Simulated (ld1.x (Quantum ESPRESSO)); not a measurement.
# A TM potential for Sc, from input to tests

Task: generate the file, and judge it by its errors in other configurations, its logarithmic derivatives, its ghosts and its cutoff.

Method: ld1.x (Quantum ESPRESSO) 7.5, PBE, scalar-relativistic.

### Step 1. Starting point

Typed settings, in words:

* element: scandium (Sc, Z = 21)
* type: norm-conserving Troullier–Martins (Kleinman–Bylander form)
* frozen core: [Ar]
* valence charge: 3
* reference configuration: 3d1 4s0.5 4p0 (charge +1.5)
* partial waves: 4s (bound): rc 2.95 bohr; 4p (bound, empty): rc 2.80 bohr; 3d (bound): rc 1.30 bohr
* local potential: the d channel
* core correction: Bessel-smoothed model core, default radius (core density twice the valence density)

### Step 2. The generation run

Sc.in reads:

```
 &input
   title='Sc', zed=21., rel=1, dft='PBE', iswitch=3,
   config='[Ar] 3d1 4s0.5 4p0',
   nld=3, rlderiv=3.20, eminld=-3.0, emaxld=5.0, deld=0.02
 /
 &inputp
   pseudotype=2, tm=.true., lloc=2,
   nlcc=.true., new_core_ps=.true.,
   file_pseudopw='Sc.UPF', file_wfcaegen='ae.wfc', file_wfcncgen='nc.wfc', file_beta='beta', file_chi='chi'
 /
3
4S  1  0   0.50   0.00  2.95  2.95  0.0
4P  2  1   0.00   0.00  2.80  2.80  0.0
3D  3  2   1.00   0.00  1.30  1.30  0.0
 &test
   configts(1)='3d1 4s0.5 4p0'
 /
```

The run is started by

```sh
$ ld1.x < Sc.in > Sc.out
```

Output in Sc.out (without the banner and most projector matrices):

```text
     Program LD1 v.7.5
     --------------------------- All-electron run ----------------------------

     Sc
     scalar relativistic calculation

     atomic number is 21.00
     dft =PBE   lsd =0 sic =0 latt =0  beta=0.20 tr2=1.0E-14
     Exchange-correlation= PBE
                           (   1   4   3   4   0   0   0)
     mesh =1173 r(mesh) = 100.03074 a.u. xmin = -7.00 dx = 0.01250
     1 Ry =  13.60569312 eV, c = 137.03599908

     n l     nl                  e(Ry)          e(Ha)          e(eV)
     1 0     1S 1( 2.00)      -324.0204      -162.0102     -4408.5222
     2 0     2S 1( 2.00)       -35.6757       -17.8378      -485.3920
     2 1     2P 1( 6.00)       -29.3509       -14.6754      -399.3392
     3 0     3S 1( 2.00)        -4.8553        -2.4276       -66.0595
     3 1     3P 1( 6.00)        -3.2803        -1.6402       -44.6312
     3 2     3D 1( 1.00)        -1.0141        -0.5070       -13.7975
     4 0     4S 1( 0.50)        -0.9362        -0.4681       -12.7375
     4 1     4P 1( 0.00)        -0.6612        -0.3306        -8.9968

     final scf error:  9.7E-15 reached in  23 iterations

     Etot =   -1527.195755 Ry,    -763.597877 Ha,  -20778.556778 eV

     Ekin =    1538.839577 Ry,     769.419788 Ha,   20936.979050 eV
     Encl =   -3612.343727 Ry,   -1806.171863 Ha,  -49148.440201 eV
     Eh   =     623.586068 Ry,     311.793034 Ha,    8484.320671 eV
     Exc  =     -77.277673 Ry,     -38.638836 Ha,   -1051.416299 eV

     normalization and overlap integrals

     s(1S/1S) =  1.000000  <r> =   0.0730  <r2> =    0.0072  r(max) =   0.0476
     s(2S/2S) =  1.000000  <r> =   0.3435  <r2> =    0.1396  r(max) =   0.2845
     s(2P/2P) =  1.000000  <r> =   0.3076  <r2> =    0.1169  r(max) =   0.2329
     s(3S/3S) =  1.000000  <r> =   1.0743  <r2> =    1.3310  r(max) =   0.9213
     s(3P/3P) =  1.000000  <r> =   1.1655  <r2> =    1.5990  r(max) =   0.9685
     s(3D/3D) =  1.000000  <r> =   1.6327  <r2> =    3.4395  r(max) =   1.0838
     s(4S/4S) =  1.000000  <r> =   3.2251  <r2> =   11.7795  r(max) =   2.8377
     s(4P/4P) =  1.000000  <r> =   3.8803  <r2> =   17.0888  r(max) =   3.3803

     ------------------------ End of All-electron run ------------------------

     --------------------- Generating NC pseudopotential ---------------------

      Generating local pot.: lloc=2, matching radius rcloc =   1.3000

      Computing core charge for nlcc:

       r > 2.13 : true rho core
      Core charge pseudized with two Bessel functions
      Integrated core pseudo-charge :   5.50

      Wfc   4S  rcut= 2.946  Using Troullier-Martins method

      Wfc   4P  rcut= 2.802  Using Troullier-Martins method

     ------------------- End of pseudopotential generation -------------------

     [... the all-electron block is printed once more ...]


     Computing logarithmic derivative in   3.19551
     Computing logarithmic derivative in   3.19551
     Computing the partial wave expansion
     R is outside the sphere for l=    0 j= 0.00
     R is outside the sphere for l=    1 j= 0.00
       no projector for channel:   2

     ---------------------- Testing the pseudopotential ----------------------

     Sc
     scalar relativistic calculation

     atomic number is 21.00   valence charge is  3.00
     dft =PBE   lsd =0 sic =0 latt =0  beta=0.20 tr2=1.0E-14
     mesh =1173 r(mesh) = 100.03074 xmin = -7.00 dx = 0.01250

     n l     nl             e AE (Ry)        e PS (Ry)    De AE-PS (Ry)
     3 2     3D   1( 1.00)       -1.01410       -1.01408       -0.00001
     1 0     4S   1( 0.50)       -0.93619       -0.93619        0.00000
     2 1     4P   1( 0.00)       -0.66125       -0.66125       -0.00000

     eps = 8.7E-16  iter =  9

     Etot =   -1527.195755 Ry,    -763.597877 Ha,  -20778.556778 eV
     Etotps =    -8.074384 Ry,      -4.037192 Ha,    -109.857594 eV

     Ekin =       6.200746 Ry,       3.100373 Ha,      84.365444 eV
     Encl =      -8.495649 Ry,      -4.247825 Ha,    -115.589193 eV
     Ehrt =       0.968883 Ry,       0.484441 Ha,      13.182324 eV
     Ecxc =      -6.960440 Ry,      -3.480220 Ha,     -94.701611 eV
     (Ecc =      -5.672285 Ry,      -2.836143 Ha,     -77.175370 eV)
     Epseu=       0.212076 Ry,       0.106038 Ha,       2.885442 eV

     ---------------------- End of pseudopotential test ----------------------
```

Run time: 2.1 s. Hardware: 1 thread of Intel Xeon Platinum 8488C, shared host. This counts the later configuration tests of the new file too.

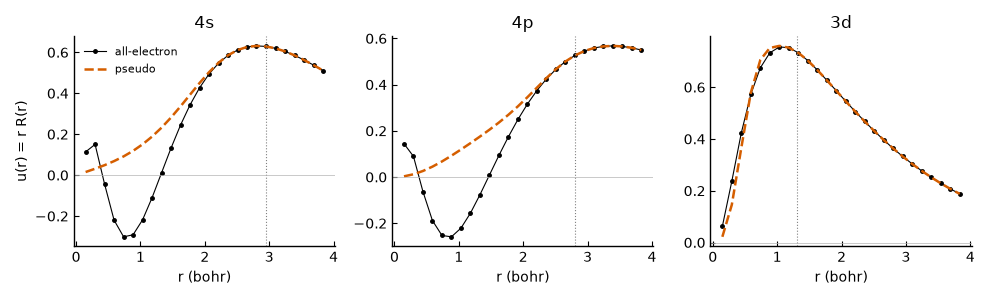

Bound waves of the atom and their pseudo partners (4s, 4p, 3d), with the matching radii dotted. The curves join 26 sampled radii, too few to resolve the innermost nodes.

### Step 3. Configuration tests

Sc.test.in reads:

```
 &input
   title='Sc', zed=21., rel=1, dft='PBE', iswitch=2,
   config='[Ar] 3d1 4s0.5 4p0'
 /
 &test
   file_pseudo='Sc.UPF', nconf=8,
   configts(1)='3d1 4s0.5 4p0',
   configts(2)='3d1 4s2 4p0',
   configts(3)='3d1 4s1 4p0',
   configts(4)='3d1 4s0 4p0',
   configts(5)='3d1 4s0 4p2',
   configts(6)='3d2 4s0 4p0',
   configts(7)='3d1 4s0 4p1',
   configts(8)='3d0 4s2 4p0'
 /
```

The run is started by

```sh
$ ld1.x < Sc.test.in > Sc.test.out
```

Sc.test.out, the pseudopotential blocks, each with the warnings that came before it:

```text
     ---------------------- Testing the pseudopotential ----------------------

     Sc
     scalar relativistic calculation

     atomic number is 21.00   valence charge is  3.00
     dft =PBE   lsd =0 sic =0 latt =0  beta=0.20 tr2=1.0E-14
     mesh =1173 r(mesh) = 100.03074 xmin = -7.00 dx = 0.01250

     n l     nl             e AE (Ry)        e PS (Ry)    De AE-PS (Ry)
     3 2     3D   1( 1.00)       -1.01410       -1.01408       -0.00001
     1 0     4S   1( 0.50)       -0.93619       -0.93619        0.00000
     2 1     4P   1( 0.00)       -0.66125       -0.66125       -0.00000

     eps = 8.8E-16  iter =  9

     Etot =   -1527.195755 Ry,    -763.597877 Ha,  -20778.556778 eV
     Etotps =    -8.074384 Ry,      -4.037192 Ha,    -109.857594 eV

     Ekin =       6.200746 Ry,       3.100373 Ha,      84.365444 eV
     Encl =      -8.495649 Ry,      -4.247825 Ha,    -115.589193 eV
     Ehrt =       0.968883 Ry,       0.484441 Ha,      13.182324 eV
     Ecxc =      -6.960440 Ry,      -3.480220 Ha,     -94.701611 eV
     (Ecc =      -5.672285 Ry,      -2.836143 Ha,     -77.175370 eV)
     Epseu=       0.212076 Ry,       0.106038 Ha,       2.885442 eV

     ---------------------- End of pseudopotential test ----------------------

     ---------------------- Testing the pseudopotential ----------------------

     Sc
     scalar relativistic calculation

     atomic number is 21.00   valence charge is  3.00
     dft =PBE   lsd =0 sic =0 latt =0  beta=0.20 tr2=1.0E-14
     mesh =1173 r(mesh) = 100.03074 xmin = -7.00 dx = 0.01250

     n l     nl             e AE (Ry)        e PS (Ry)    De AE-PS (Ry)
     3 2     3D   1( 1.00)       -0.23765       -0.24381        0.00617  !
     1 0     4S   1( 2.00)       -0.30744       -0.30779        0.00035
     2 1     4P   1( 0.00)       -0.10784       -0.10836        0.00052

     eps = 8.4E-16  iter =  9

     Etot =   -1528.114898 Ry,    -764.057449 Ha,  -20791.062353 eV
     Etotps =    -8.993832 Ry,      -4.496916 Ha,    -122.367315 eV
     dEtot_ae =      -0.919143 Ry
     dEtot_ps =      -0.919447 Ry,   Delta E=       0.000305 Ry

     Ekin =       5.854035 Ry,       2.927017 Ha,      79.648199 eV
     Encl =     -10.583580 Ry,      -5.291790 Ha,    -143.996944 eV
     Ehrt =       2.641753 Ry,       1.320876 Ha,      35.942880 eV
     Ecxc =      -7.405363 Ry,      -3.702681 Ha,    -100.755094 eV
     (Ecc =      -5.672285 Ry,      -2.836143 Ha,     -77.175370 eV)
     Epseu=       0.499324 Ry,       0.249662 Ha,       6.793645 eV

     ---------------------- End of pseudopotential test ----------------------

     ---------------------- Testing the pseudopotential ----------------------

     Sc
     scalar relativistic calculation

     atomic number is 21.00   valence charge is  3.00
     dft =PBE   lsd =0 sic =0 latt =0  beta=0.20 tr2=1.0E-14
     mesh =1173 r(mesh) = 100.03074 xmin = -7.00 dx = 0.01250

     n l     nl             e AE (Ry)        e PS (Ry)    De AE-PS (Ry)
     3 2     3D   1( 1.00)       -0.73259       -0.73443        0.00184
     1 0     4S   1( 1.00)       -0.71496       -0.71500        0.00004
     2 1     4P   1( 0.00)       -0.46454       -0.46476        0.00022

     eps = 4.0E-15  iter =  7

     Etot =   -1527.608007 Ry,    -763.804003 Ha,  -20784.165754 eV
     Etotps =    -8.486646 Ry,      -4.243323 Ha,    -115.466695 eV
     dEtot_ae =      -0.412252 Ry
     dEtot_ps =      -0.412261 Ry,   Delta E=       0.000009 Ry

     Ekin =       6.094413 Ry,       3.047207 Ha,      82.918717 eV
     Encl =      -9.271166 Ry,      -4.635583 Ha,    -126.140637 eV
     Ehrt =       1.451571 Ry,       0.725786 Ha,      19.749632 eV
     Ecxc =      -7.114046 Ry,      -3.557023 Ha,     -96.791531 eV
     (Ecc =      -5.672285 Ry,      -2.836143 Ha,     -77.175370 eV)
     Epseu=       0.352582 Ry,       0.176291 Ha,       4.797124 eV

     ---------------------- End of pseudopotential test ----------------------

     ---------------------- Testing the pseudopotential ----------------------

     Sc
     scalar relativistic calculation

     atomic number is 21.00   valence charge is  3.00
     dft =PBE   lsd =0 sic =0 latt =0  beta=0.20 tr2=1.0E-14
     mesh =1173 r(mesh) = 100.03074 xmin = -7.00 dx = 0.01250

     n l     nl             e AE (Ry)        e PS (Ry)    De AE-PS (Ry)
     3 2     3D   1( 1.00)       -1.31651       -1.31691        0.00040
     1 0     4S   1( 0.00)       -1.16788       -1.16908        0.00121
     2 1     4P   1( 0.00)       -0.86361       -0.86446        0.00085

     eps = 2.0E-16  iter =  9

     Etot =   -1526.669560 Ry,    -763.334780 Ha,  -20771.397535 eV
     Etotps =    -7.547957 Ry,      -3.773978 Ha,    -102.695181 eV
     dEtot_ae =       0.526195 Ry
     dEtot_ps =       0.526428 Ry,   Delta E=      -0.000233 Ry

     Ekin =       6.298546 Ry,       3.149273 Ha,      85.696084 eV
     Encl =      -7.629587 Ry,      -3.814794 Ha,    -103.805822 eV
     Ehrt =       0.585425 Ry,       0.292713 Ha,       7.965118 eV
     Ecxc =      -6.802341 Ry,      -3.401170 Ha,     -92.550561 eV
     (Ecc =      -5.672285 Ry,      -2.836143 Ha,     -77.175370 eV)

     ---------------------- End of pseudopotential test ----------------------

     ---------------------- Testing the pseudopotential ----------------------

     Sc
     scalar relativistic calculation

     atomic number is 21.00   valence charge is  3.00
     dft =PBE   lsd =0 sic =0 latt =0  beta=0.20 tr2=1.0E-14
     mesh =1173 r(mesh) = 100.03074 xmin = -7.00 dx = 0.01250

     n l     nl             e AE (Ry)        e PS (Ry)    De AE-PS (Ry)
     3 2     3D   1( 1.00)       -0.39726       -0.40470        0.00744  !
     1 0     4S   1( 0.00)       -0.40093       -0.40151        0.00058
     2 1     4P   1( 2.00)       -0.18429       -0.18459        0.00030

     eps = 8.2E-16  iter = 11

     Etot =   -1527.697869 Ry,    -763.848934 Ha,  -20785.388385 eV
     Etotps =    -8.576764 Ry,      -4.288382 Ha,    -116.692813 eV
     dEtot_ae =      -0.502114 Ry
     dEtot_ps =      -0.502379 Ry,   Delta E=       0.000265 Ry

     Ekin =       6.378959 Ry,       3.189480 Ha,      86.790161 eV
     Encl =     -10.215890 Ry,      -5.107945 Ha,    -138.994263 eV
     Ehrt =       2.284377 Ry,       1.142189 Ha,      31.080533 eV
     Ecxc =      -7.281716 Ry,      -3.640858 Ha,     -99.072799 eV
     (Ecc =      -5.672285 Ry,      -2.836143 Ha,     -77.175370 eV)
     Epseu=       0.257507 Ry,       0.128753 Ha,       3.503555 eV

     ---------------------- End of pseudopotential test ----------------------

     ---------------------- Testing the pseudopotential ----------------------

     Sc
     scalar relativistic calculation

     atomic number is 21.00   valence charge is  3.00
     dft =PBE   lsd =0 sic =0 latt =0  beta=0.20 tr2=1.0E-14
     mesh =1173 r(mesh) = 100.03074 xmin = -7.00 dx = 0.01250

     n l     nl             e AE (Ry)        e PS (Ry)    De AE-PS (Ry)
     3 2     3D   1( 2.00)       -0.51085       -0.49358       -0.01727  !
     1 0     4S   1( 0.00)       -0.61797       -0.62693        0.00896  !
     2 1     4P   1( 0.00)       -0.39320       -0.40187        0.00866  !

     eps = 3.2E-15  iter =  9

     Etot =   -1527.557947 Ry,    -763.778973 Ha,  -20783.484654 eV
     Etotps =    -8.420519 Ry,      -4.210260 Ha,    -114.567003 eV
     dEtot_ae =      -0.362192 Ry
     dEtot_ps =      -0.346135 Ry,   Delta E=      -0.016057 Ry

     Ekin =       9.282497 Ry,       4.641248 Ha,     126.294804 eV
     Encl =     -12.009185 Ry,      -6.004593 Ha,    -163.393289 eV
     Ehrt =       1.844333 Ry,       0.922167 Ha,      25.093429 eV
     Ecxc =      -7.538164 Ry,      -3.769082 Ha,    -102.561948 eV
     (Ecc =      -5.672285 Ry,      -2.836143 Ha,     -77.175370 eV)

     ---------------------- End of pseudopotential test ----------------------

     ---------------------- Testing the pseudopotential ----------------------

     Sc
     scalar relativistic calculation

     atomic number is 21.00   valence charge is  3.00
     dft =PBE   lsd =0 sic =0 latt =0  beta=0.20 tr2=1.0E-14
     mesh =1173 r(mesh) = 100.03074 xmin = -7.00 dx = 0.01250

     n l     nl             e AE (Ry)        e PS (Ry)    De AE-PS (Ry)
     3 2     3D   1( 1.00)       -0.80993       -0.81407        0.00414
     1 0     4S   1( 0.00)       -0.76187       -0.76228        0.00041
     2 1     4P   1( 1.00)       -0.50828       -0.50843        0.00015

     eps = 9.2E-15  iter =  7

     Etot =   -1527.355903 Ry,    -763.677952 Ha,  -20780.735706 eV
     Etotps =    -8.234512 Ry,      -4.117256 Ha,    -112.036242 eV
     dEtot_ae =      -0.160148 Ry
     dEtot_ps =      -0.160128 Ry,   Delta E=      -0.000021 Ry

     Ekin =       6.350245 Ry,       3.175122 Ha,      86.399480 eV
     Encl =      -9.053431 Ry,      -4.526715 Ha,    -123.178203 eV
     Ehrt =       1.319896 Ry,       0.659948 Ha,      17.958105 eV
     Ecxc =      -7.045025 Ry,      -3.522512 Ha,     -95.852448 eV
     (Ecc =      -5.672285 Ry,      -2.836143 Ha,     -77.175370 eV)
     Epseu=       0.193803 Ry,       0.096901 Ha,       2.636823 eV

     ---------------------- End of pseudopotential test ----------------------

     BEWARE! Errors in PS-KS equations
     Warning: n=1, l=0 expected 0 nodes, found 1
     Warning: n=2, l=1 expected 0 nodes, found 2
     Warning: n=3, l=2 expected 0 nodes, found 1
     ---------------------- Testing the pseudopotential ----------------------

     Sc
     scalar relativistic calculation

     atomic number is 21.00   valence charge is  3.00
     dft =PBE   lsd =0 sic =0 latt =0  beta=0.20 tr2=1.0E-14
     mesh =1173 r(mesh) = 100.03074 xmin = -7.00 dx = 0.01250

     n l     nl             e AE (Ry)        e PS (Ry)    De AE-PS (Ry)
     3 2     3D   1( 0.00)       -1.04314       -1.04314        0.00000
     1 0     4S   1( 2.00)       -0.83084       -0.91999        0.08915  !
     2 1     4P   1( 0.00)       -0.54780       -0.54780        0.00000

     eps = 8.8E-15  iter = 47

     Etot =   -1527.498884 Ry,    -763.749442 Ha,  -20782.681065 eV
     Etotps =    -7.512267 Ry,      -3.756133 Ha,    -102.209597 eV
     dEtot_ae =      -0.303129 Ry
     dEtot_ps =       0.562117 Ry,   Delta E=      -0.865247 Ry

     Ekin =      -1.839982 Ry,      -0.919991 Ha,     -25.034226 eV
     Encl =       0.000000 Ry,       0.000000 Ha,       0.000000 eV
     Ehrt =       0.000000 Ry,       0.000000 Ha,       0.000000 eV
     Ecxc =      -5.672285 Ry,      -2.836143 Ha,     -77.175370 eV
     (Ecc =      -5.672285 Ry,      -2.836143 Ha,     -77.175370 eV)

     ---------------------- End of pseudopotential test ----------------------
```

1 test gave no usable energy difference (3d0 4s2 4p0).

Excitation and ionisation energies from 3d1 4s0.5 4p0, with the error of the potential.

| valence configuration | charge | ΔE all-electron (eV) | error AE − PS (meV) |
| --- | --- | --- | --- |
| 3d1 4s2 4p0 | 0 | -12.506 | +4.1 |
| 3d1 4s1 4p0 | +1 | -5.609 | +0.1 |
| 3d1 4s0 4p0 | +2 | 7.159 | -3.2 |
| 3d1 4s0 4p2 | 0 | -6.832 | +3.6 |
| 3d2 4s0 4p0 | +1 | -4.928 | -218 |
| 3d1 4s0 4p1 | +1 | -2.179 | -0.3 |

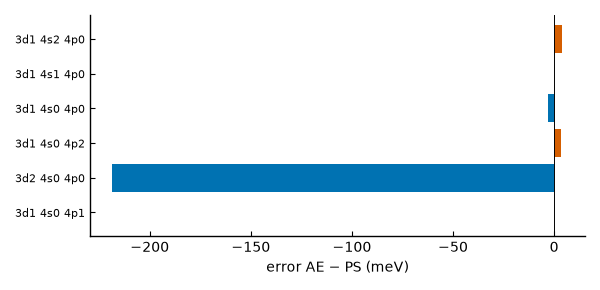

Error of the potential in each test configuration.

### Step 4. Does it scatter like the atom?

Taken from the files of the generation run. The phase is arctan(r·u′/u) with u = r·R, unwrapped, with energies in Ry. A pole is an energy at which the radial function vanishes at the test radius. The pseudo phase is shifted by a multiple of π to meet the all-electron one at the reference energy. Levels narrower than the energy grid can be missing from the poles. The last column is the largest difference on the grid between −1 and +1 Ry.

| channel | radius (bohr) | reference (Ry) | poles AE | poles PS | window around the reference with phases within 0.05 rad (Ry) | largest difference near zero (rad) |
| --- | --- | --- | --- | --- | --- | --- |
| s | 3.20 | -0.94 | 0.33 | 0.04, 1.20 | below 0.0 | 2.957 |
| p | 3.20 | -0.66 | 1.04 | 0.72, 4.04 | below 0.6 | 0.067 |
| d | 3.20 | -1.01 | -0.88, 2.22 | -0.88, 2.26 | below 4.0 | 0.023 |

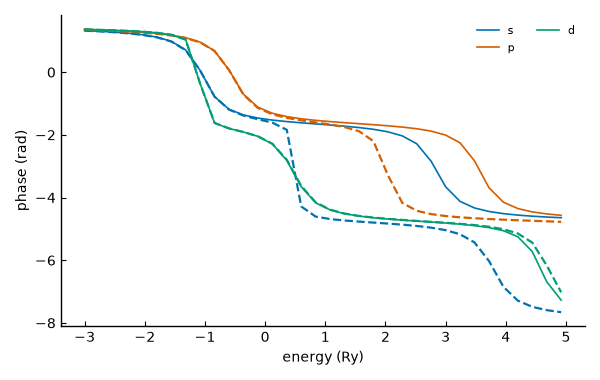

Phases by channel: all-electron solid, pseudo dashed.

### Step 5. Plane-wave convergence, by spherical Bessel functions

A separate test, outside the generator: the pseudo-atom's Hamiltonian at the reference potential is diagonalised in spherical Bessel functions j_l(qr) that vanish at 20 bohr, with q² up to the cutoff.

All-electron valence levels (Ry): 4s -0.9362, 4p -0.6613, 3d -1.0141. The lowest levels of each channel (Ry) by cutoff; the last column sums, over occupied levels, occupation times the distance from the level at 400 Ry. A positive value at high cutoff is not a bound level.

```csv
cutoff (Ry),s #1,s #2,p #1,p #2,d #1,f #1,Σ f·Δε (mRy)
8,-7.0172,-0.9337,-0.6621,-0.2632,-0.5228,-0.1758,492.5
15,-12.0912,-0.9361,-2.0977,-0.6611,-0.5896,-0.1759,424.5
25,-15.3447,-0.9362,-4.1743,-0.6612,-0.6816,-0.1759,332.5
40,-17.0569,-0.9362,-5.8725,-0.6612,-0.8297,-0.1759,184.3
50,-17.3697,-0.9362,-6.4393,-0.6612,-0.9095,-0.1759,104.6
70,-17.5014,-0.9362,-6.7985,-0.6613,-0.9887,-0.1759,25.4
90,-17.5111,-0.9362,-6.8661,-0.6613,-1.0105,-0.1759,3.6
100,-17.5111,-0.9362,-6.8722,-0.6613,-1.0129,-0.1759,1.2
110,-17.5113,-0.9362,-6.8731,-0.6613,-1.0138,-0.1759,0.3
140,-17.5130,-0.9362,-6.8733,-0.6613,-1.0140,-0.1759,0.1
400,-17.5140,-0.9362,-6.8742,-0.6613,-1.0141,-0.1759,0.0
```

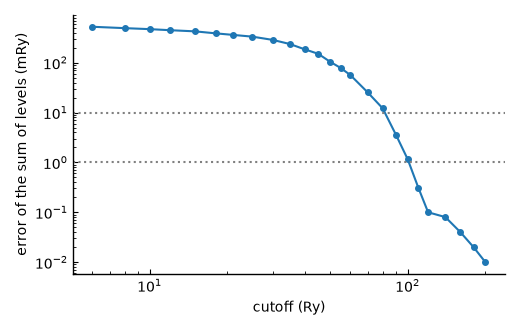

Occupation-weighted error of the valence levels against the cutoff; the dotted lines mark 10 and 1 mRy.

The sum stays within 10 mRy from 90 Ry and within 1 mRy from 110 Ry. The sum leaves out empty levels, which can need more. Ghost test: ghost states, bound below the all-electron valence or empty levels of the same l: s at -238.3 eV, p at -93.5 eV.

### Step 6. Outcome

```
                                                quantity                                        value
               cutoffs for 10 and 1 mRy, occupied levels                             90 Ry and 110 Ry
                                            bound ghosts              s at -238.29 eV, p at -93.53 eV
                            largest test error (AE − PS)  -218 meV, for 3d2 4s0 4p0 (1 test unsolved)
largest phase difference near zero energy, channels read                                    2.957 rad
```

A bound ghost (s, p) makes it unfit for use: electrons can fall into a state that the atom doesn't have. By total energies transferability is poor: the largest error is 218 meV on 4.9 eV, for 3d2 4s0 4p0. Of the tests 1 gave no usable energy difference, which is a warning in itself. It counts as hard, with 90 Ry needed at the looser tolerance. The slowest occupied level is 3d: taken alone it needs 110 Ry to come within 1 mRy, against 12 Ry for 4s. Near zero energy the largest phase difference among the channels read is 2.96 rad, in the s channel. A step near π is an extra or missing state, not a misfit of shape. The pseudo curves have a pole with no partner nearby in the atom's: s at 1.20 Ry. At positive energy that is a spurious or a displaced resonance.
